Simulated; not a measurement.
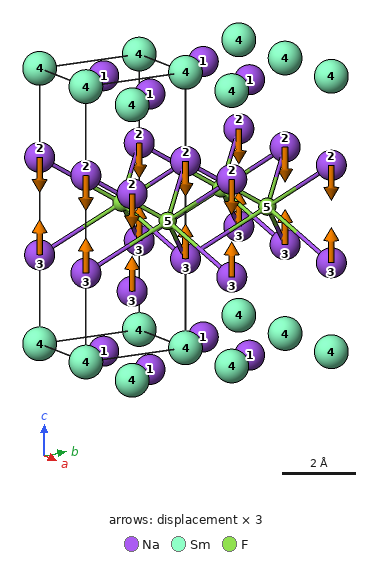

This is a relaxation of solid Na₃SmF (a generated structure, set up in P-6m2) (coarse preliminary run). The starting structure is drawn; orange arrows show the displacements (the part carried along by the change of the cell is left out), 3 times their true length.

Style: ball-and-stick. Shown: the cell of the calculation, repeated 2 × 2 × 1 with one cell outlined, slightly off an axis.

Level of theory: DFT PBE, scalar-relativistic, plane waves, PAW; 4f electrons in the core of a trivalent norm-conserving potential. Settings: plane-wave cutoff 690 eV; k-point mesh 6 × 6 × 2; occupations gaussian; smearing width 0.1 eV; no spin polarisation; cell and atoms relaxed; force threshold 0.04 eV/Å; at most 70 steps.

### Atoms of which element are displaced furthest, and by how much?

Sodium: up to 0.33 Å, against 0.00 Å for fluorine.

### What happened in the run?

The largest moves relative to the cell, 0.33 Å, are those of Na2 and Na3. Na2 goes along −c. F and Sm stay in place. The drawn cell changes as follows: a = b 4.090 → 4.641 Å (+13.5 %), c 7.621 → 10.373 Å (+36.1 %); the volume changes by +75.2 %. Some distances before and after: Na2–Sm4 2.461 → 3.680 Å, Na2–F5 2.720 → 3.074 Å, Na1–Sm4 2.362 → 2.680 Å, Na2–Na3 2.699 → 3.012 Å. The space group stays P-6m2 (No. 187). The energy falls by 608 meV per atom in 8 accepted moves (10 points after the start). The largest force component goes from 2.7 to 0.0014 eV/Å. The pressure goes from 12.58 to 0.03 GPa. The SCF was repeated twice at an unchanged geometry on a basis and grid sized afresh for the cell, which shifted the energy by 18.4 meV per atom at most.

Limits of the set-up: the k-point mesh is coarse for a cell with partly filled bands; layers or molecules are held without a dispersion correction, so their spacing is unreliable.

Timing: the PBE cell relaxation behind this (5 atoms in its input) took 99 s of wall time on one thread of Arm Neoverse V2, with a peak memory of 0.48 GiB. The command was `dft run input.yaml --threads 1 --pin off --max-ram 2560MiB --backend cpu --events-out ev --progress --plain --runs-dir out`. The host was shared with other jobs. The program was a development build.
